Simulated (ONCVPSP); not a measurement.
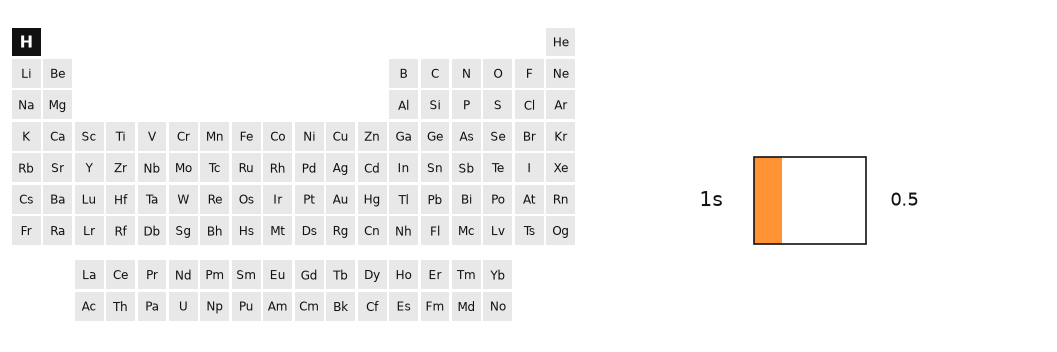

Fig. 1: Left, the place of hydrogen in the periodic table; right, the valence shells of the reference configuration: a box for each of the 2l + 1 orbitals, shaded by the share of the shell that is filled, with the electron count at the right.

# Pseudopotential generation for H

- system: hydrogen (H, Z = 1), core none, reference valence 1s0.5 (an ion of charge +0.5), valence charge 1.
- method: ONCV potential, PBEsol, non-relativistic, made with ONCVPSP 4.0.1

Input file:
```
# ATOM AND REFERENCE CONFIGURATION
# atsym  z   nc   nv     iexc    psfile
  H 1.00    0    1  -116133      upf
#
#   n    l    f
    1    0    0.50
#
# PSEUDOPOTENTIAL AND OPTIMIZATION
# lmax
    1
#
#   l,   rc,      ep,       ncon, nbas, qcut
    0    1.05    0.00    3    6    7.50
    1    0.90    0.02    4    8    9.10
#
# LOCAL POTENTIAL
# lloc, lpopt,  rc(5),   dvloc0
    4    5    0.90    2.00
#
# VANDERBILT-KLEINMAN-BYLANDER PROJECTORs
# l, nproj, debl
    0    2    3.10
    1    2    3.85
#
# MODEL CORE CHARGE
# icmod, fcfact, rcfact
    0    0.00    0.00
#
# LOG DERIVATIVE ANALYSIS
# epsh1, epsh2, depsh
   -2.00    5.00    0.02
#
# OUTPUT GRID
# rlmax, drl
    6.00    0.01
#
# TEST CONFIGURATIONS
# ncnf
    1
# nvcnf
#   n    l    f
    1
    1    0    1.00
#
```

The log's header says scalar-relativistic, as this program prints it for non-relativistic runs too.

Hardware: 1 CPU thread, shared host.

Run as:
```bash
oncvpspnr.x < H.dat > H.out
```

The program's output (extracts):
```
ONCVPSP  (Optimized Norm-Conservinng Vanderbilt PSeudopotential)
scalar-relativistic version 4.0.1

#   n    l    f        energy (Ha)
    1    0    0.50    -4.5653849E-01

Reference configufation results
  iterations    13
  all-electron total energy (Ha)   -2.78735281D-01

Begin loop to  construct optimized pseudo wave functions
and semi-local pseudopoentials for all angular momenta

   Wellstate for l =  0  n =  3
     eigenvalue =   2.6435
     asymptotic potential =   3.1435
     half-point radius =  2.6623

Calculating optimized projector #   1

 for l=   0

    Fraction of norm inside rc  0.378174
    Optimizing pswf for qcut=   7.49 a_B^-1,  ecut=  28.02 Ha
    Residual kinetic energy error=  2.65D-05 Ha

    Energy error per electron        Cutoff
         Ha          eV             Ha
         0.01000     0.27211        9.14
         0.00100     0.02721       17.08
         0.00010     0.00272       23.96
         0.00001     0.00027       47.26

Calculating optimized projector #   2

 for l=   0

    Fraction of norm inside rc  0.085050
    Optimizing pswf for qcut=   7.49 a_B^-1,  ecut=  28.02 Ha
    Residual kinetic energy error=  1.12D-04 Ha

    Energy error per electron        Cutoff
         Ha          eV             Ha
         0.01000     0.27211       11.52
         0.00100     0.02721       20.81
         0.00010     0.00272       28.55
         0.00001     0.00027       58.45

   Wellstate for l =  1  n =  2
     eigenvalue =   0.0200
     asymptotic potential =   0.5200
     half-point radius =  6.9672

   Wellstate for l =  1  n =  4
     eigenvalue =   3.8700
     asymptotic potential =   4.3700
     half-point radius =  2.7211

Calculating optimized projector #   1

 for l=   1

    Fraction of norm inside rc  0.006770
    Optimizing pswf for qcut=   9.12 a_B^-1,  ecut=  41.57 Ha
    Residual kinetic energy error=  1.22D-07 Ha

    Energy error per electron        Cutoff
         Ha          eV             Ha
         0.01000     0.27211        1.28
         0.00100     0.02721        3.43
         0.00010     0.00272        8.56
         0.00001     0.00027       18.45

Calculating optimized projector #   2

 for l=   1

    Fraction of norm inside rc  0.069775
    Optimizing pswf for qcut=   9.12 a_B^-1,  ecut=  41.57 Ha
    Residual kinetic energy error=  6.56D-06 Ha

    Energy error per electron        Cutoff
         Ha          eV             Ha
         0.01000     0.27211        8.71
         0.00100     0.02721       14.75
         0.00010     0.00272       27.43
         0.00001     0.00027       39.30

Construct Vanderbilt / Kleinmman-Bylander projectors

B matrix Hermiticity error, ll=   0
   1   2   -1.4246E-10

  Orthonormal projector coefficients -3.1897E+00 -9.2377E-01

B matrix Hermiticity error, ll=   1
   1   2    1.0991E-09

  Orthonormal projector coefficients -2.3398E+00 -6.8734E-01

Pseudoatom total energy   -0.278645

Diagnostic tests using Vanderbilt-Kleinman-Bylander pseudopotentials
  1 or more projectors used as specified by nproj input data

   l    rcore       rmatch      e in        delta e   norm test  slope test

   0   1.0519859   1.0839265  -0.4565385  -0.0000111   0.9999906   0.9997994
   0   1.0519859   1.0839265   2.6434615   0.0000001   1.0000021   1.0000021

   1   0.9004558   0.9277956   0.0200000  -0.0000000   1.0000000   1.0000000
   1   0.9004558   0.9277956   3.8700000   0.0000000   1.0000000   1.0000000

 Testing for bound ghosts
   n   l    E NL Schr. Eq   E Basis Diag.   E Cutoff

   1   0       -0.456550       -0.403190    112.99

   2   1       -0.058200        0.739748    368.91

 Testing for highly-localized positive-energy ghosts
       l    <radius>/rc     E Basis Diag.   E Cutoff

Test configuration 0

   n   l     f        eae           eps        diff
   1   0  0.5000   -0.45653849   -0.45654960   -1.11D-05

    Total energies and differences
      AE_ref= -2.78735281D-01  AE_tst= -2.78735281D-01  dif=  0.00D+00
      PS_ref= -2.78644611D-01  PS_tst= -2.78644611D-01  dif=  5.55D-17
      PSP excitation error= -5.55D-17

Test configuration 1

   n   l     f        eae           eps        diff
   1   0  1.0000   -0.23269433   -0.23282312   -1.29D-04

    Total energies and differences
      AE_ref= -2.78735281D-01  AE_tst= -4.49892581D-01  dif= -1.71D-01
      PS_ref= -2.78644611D-01  PS_tst= -4.49849116D-01  dif= -1.71D-01
      PSP excitation error=  4.72D-05
```

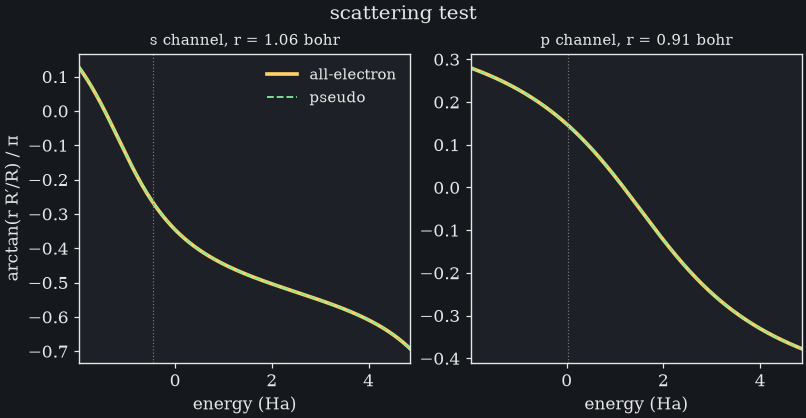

Fig. 2: Unwrapped phase arctan(r R′/R) in units of π against energy, all-electron (solid) and pseudo (dashed); the pseudo phase is matched to the all-electron one at the reference energy. Here R(r) is the radial function. The dotted line marks the reference energy of the channel. Not drawn: d: not judged; f: not judged.

- Poles, where the radial function vanishes at the test radius: s: all-electron at 1.9 Ha, pseudo at 1.9 Ha; p: all-electron at no energy in the range, pseudo at no energy in the range.
- Range over which the phases agree within 0.05 rad: s: over the whole range drawn; p: over the whole range drawn.
- Ghost states: the plot shows none: the two phases stay within 0.01 rad of each other in all channels drawn. The separate test gives: no bound ghost flagged; no localised positive-energy state flagged.

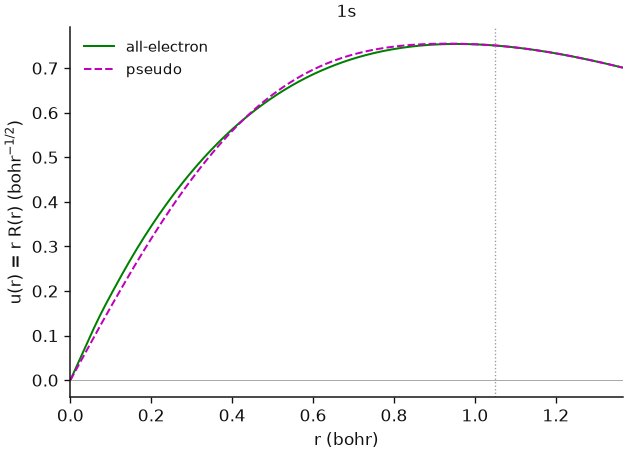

Fig. 3: Pseudo-waves (dashed) against the all-electron radial functions (solid). Dotted lines mark the matching radii. Pseudo-waves: 1s has no node.

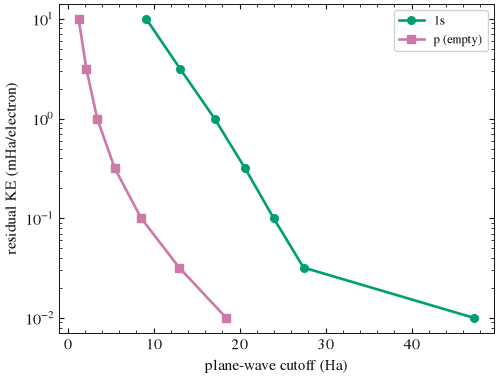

Fig. 4: Residual kinetic energy of the pseudo-waves (the first of each channel, and further valence shells) beyond the plane-wave cutoff, as the generator prints it.

- Cutoffs for the occupied states: 17 Ha for 1 mHa and 24 Ha for 0.1 mHa per electron. The first is set by 1s.
- Cutoffs for 1 mHa per electron: 1s: 17 Ha; p (empty): 3.4 Ha.
- Hardest wave at 1 mHa per electron: 1s, with rc = 1.05 bohr and qcut = 7.5 1/bohr. The optimisation minimises, but can't always remove, the kinetic energy above qcut²/2 = 28.1 Ha, and a larger rc would as a rule soften the wave at some cost in transferability.

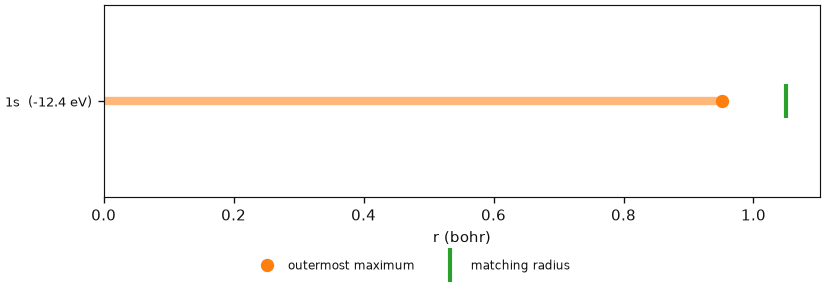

Fig. 5: Outer shells of the all-electron reference atom: each bar runs from the outermost node (or the nucleus) to the outermost maximum of u(r); the tick is the radius chosen for the pseudo-wave. Shells without a tick have no pseudo-wave of their own. Levels, nodes and maxima are from ld1.x, non-relativistic.

- Radii against the shells: 1s: 1.05 bohr, outside the maximum.

Results in brief:

- outcome: generated
- cutoffs needed: 17 Ha and 24 Ha (the cutoffs at which the residual kinetic energy of the hardest occupied pseudo-wave falls to 1 and 0.1 mHa per electron)
- ghost test: no bound ghost flagged; no localised positive-energy state flagged
- range over which the phases arctan(r R′/R) at the test radius agree within 0.05 rad (a looser test near the poles than one of phase shifts): s: over the whole range computed; p: over the whole range computed; d: not judged, local potential alone; f: not judged, local potential alone
- wall time: 1.5 s
